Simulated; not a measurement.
**Atomic calculation, with input and output: Nb³⁺**

The niobium ion Nb³⁺ in the configuration [Ar] 3d10 4s2 4p5.5 4d2 5d0.5 (4p: 3 up, 2.5 down, 4d: 2 up, 0 down, 5d: 0.5 up, 0 down). Computed at this level: scalar-relativistic Kohn-Sham, PBE, spin-polarised, spherical densities, finite nucleus (the in-house radial solver).

**Input file**
```
Z 41
configuration [Ar] 3d10 4s2 4p5.5 4d2 5d0.5
relativity scalar-relativistic
functional pbe,pbe
spin polarised
nucleus finite rms 4.324 fm
c 137.035999084
```

Energies in input and log are in hartree, lengths in bohr (the nuclear radius in fm).

**Log**
```
1s      1   1.0000        -692.55058629
2s      1   1.0000         -98.04889917
2p      1   3.0000         -87.69635032
3s      1   1.0000         -17.48592840
3p      1   3.0000         -14.10170616
3d      1   5.0000          -8.57140210
4s      1   1.0000          -3.46804073
4p      1   3.0000          -2.56785274
4d      1   2.0000          -1.28817781
5d      1   0.5000          -0.51877831
1s      2   1.0000        -692.54800989
2s      2   1.0000         -98.03738915
2p      2   3.0000         -87.68632631
3s      2   1.0000         -17.47749650
3p      2   3.0000         -14.09219836
3d      2   5.0000          -8.55826158
4s      2   1.0000          -3.38882471
4p      2   2.5000          -2.48312522
4d      2   0.0000          -1.20207207
5d      2   0.0000          -0.44173857
Etot -3816.9669788299707
Ekin 3930.1175915668437
Encl -9145.954596014224
Eh 1516.4750454051568
Exc -117.60501978774717
err 4.84488384748254e-09
it 16
```

**Orbitals**

```tsv
orbital	occupation	energy (eV)	⟨r⟩ (bohr)	outer maximum (bohr)
1s up	1	−18845.3	0.03609	0.0235
1s down	1	−18845.2	0.03609	0.0235
2s up	1	−2668.0	0.1580	0.133
2s down	1	−2667.7	0.1580	0.133
2p up	3	−2386.3	0.1377	0.106
2p down	3	−2386.1	0.1377	0.106
3s up	1	−475.816	0.4431	0.395
3s down	1	−475.587	0.4431	0.396
3p up	3	−383.727	0.4457	0.389
3p down	3	−383.468	0.4456	0.389
3d up	5	−233.240	0.4327	0.334
3d down	5	−232.882	0.4325	0.335
4s up	1	−94.370	1.141	1.03
4s down	1	−92.215	1.137	1.02
4p up	3	−69.875	1.260	1.11
4p down	2.5	−67.569	1.256	1.11
4d up	2	−35.053	1.646	1.37
4d down	0	−32.710	1.657	1.36
5d up	0.5	−14.117	4.283	4.03
```

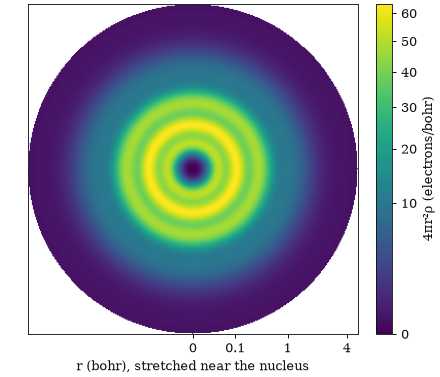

Figure 1. The radial density 4πr²ρ as a disc about the nucleus, with the radius drawn as r to the power 0.35. There are 3 maxima, at r = 0.0253, 0.112 and 0.355 bohr, parted by minima at 0.0512 and 0.227 bohr, inside which lie 2.0 and 11.1 electrons. The configuration has 5 principal shells, so not every shell has a maximum of its own.

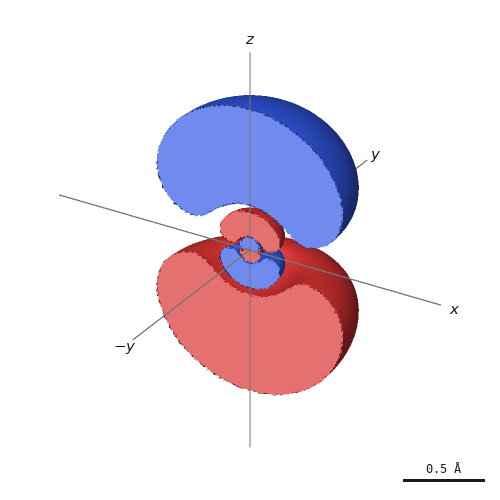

Figure 2. One occupied orbital of up spin is shown. The surface of constant |ψ| that holds about 80 % of the electron is drawn, blue where ψ is positive and red where it is negative, with the half in front of the xz plane cut away and the cut face painted. The radial function comes from the spherical calculation and is multiplied by a real spherical harmonic; the overall sign is chosen so that the largest lobe of P(r) is positive; at the scalar-relativistic level it is the large component. It is 4p(z) of up spin. It has the nodal plane xy and 2 radial nodes, at r = 0.165 and 0.542 bohr. The outermost maximum of P² lies at 1.11 bohr, ⟨r⟩ = 1.26 bohr, 90 % of the charge lies within 1.85 bohr, and the eigenvalue is −69.9 eV, with 3 electrons in the shell for this spin.

**Key numbers**

- outcome: converged
- total energy: −3816.9670 hartree
- kinetic energy: 3930.1176 hartree
- electron–nucleus energy: −9145.9546 hartree
- Hartree energy: 1516.4750 hartree
- exchange–correlation energy: −117.605020 hartree
- radius at density 0.001 e/bohr³: 3.85 bohr
- SCF iterations: 16
- hardware: 1 CPU thread, shared host

Time and hardware: the run behind this took 0.16 s of wall time on one thread (processor not recorded).
